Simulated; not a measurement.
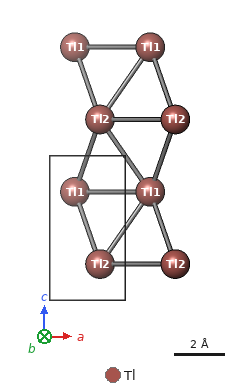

Starting structure of solid Tl (built on the hcp type). The picture is a ball-and-stick view of the cell of the calculation, repeated 2 × 1 × 2 with one cell outlined, seen along the b axis.

Case: volume 30.971 Å^3/atom.

All numbers below come from DFT HSE06, scalar-relativistic, plane waves, PAW.

Input file:
```yaml
crystal:
  lattice:
    - [3.5039689087, 0.0, 0.0]
    - [-1.7519844544, 3.034526089, 0.0]
    - [0.0, 0.0, 5.8255627429]
  atoms:
    - { symbol: Tl, position: [0.3333333333, 0.6666666667, 0.75] }
    - { symbol: Tl, position: [0.6666666667, 0.3333333333, 0.25] }
basis:
  ecutwfc: 420
  ecutrho_ratio: 4
kpoints:
  mp_grid: { grid: [8, 8, 4] }
hamiltonian:
  xc: hse06
scf:
  occupations: { method: gaussian, width: 0.05 }
output:
  forces: true
  stress: true
  eigenvalues: true
relax:
  f_tol: 0.01
  max_steps: 40
  cell: { stress_tol: 0.1, fix: [volume] }
```

Where does the relaxation end?

Answer. The atoms keep their places relative to the cell (all moves are under 0.005 Å). The drawn cell changes at constant volume: a = b 3.504 → 3.394 Å (−3.1 %), c 5.826 → 6.210 Å (+6.6 %). Near-neighbour distances that change, for instance: Tl1–Tl2 3.546 → 3.672 Å, Tl1–Tl1 3.504 → 3.394 Å. The space group stays P6_3/mmc (No. 194). The energy falls by 18.9 meV per atom in 3 accepted moves (5 points after the start). All forces vanish by symmetry, so only the cell relaxes. The pressure goes from −0.20 to −0.23 GPa. The line search rejected the trial step at point 3 of the run. The SCF was repeated once at an unchanged geometry on a basis and grid sized afresh for the cell, which shifted the energy by less than 0.05 meV per atom at most.

Step by step:

```
step  E − E(0), meV/atom  pressure, GPa                      note
   0                0.00          -0.20                          
   1               -8.62          -0.25                          
   2              -14.75          -0.31                          
   3              -13.69           0.00                  rejected
   4              -18.92          -0.23                          
   5              -18.95          -0.23  same geometry, new basis
```

Final geometry:

```
CELL_PARAMETERS angstrom
3.39366 0.00000 0.00000
-1.69683 2.93899 0.00000
0.00000 0.00000 6.21044
ATOMIC_POSITIONS crystal
Tl 0.33333 0.66667 0.75000
Tl 0.66667 0.33333 0.25000
```

After the run, drawn alike:

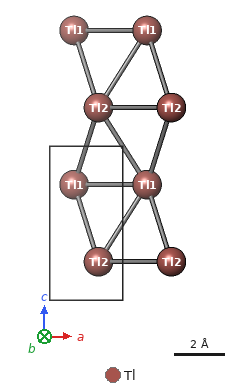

Cost: the HSE06 fixed-volume relaxation behind this (2 atoms in its input) took 87 s on 4 threads (processor not recorded). The program was a development build.
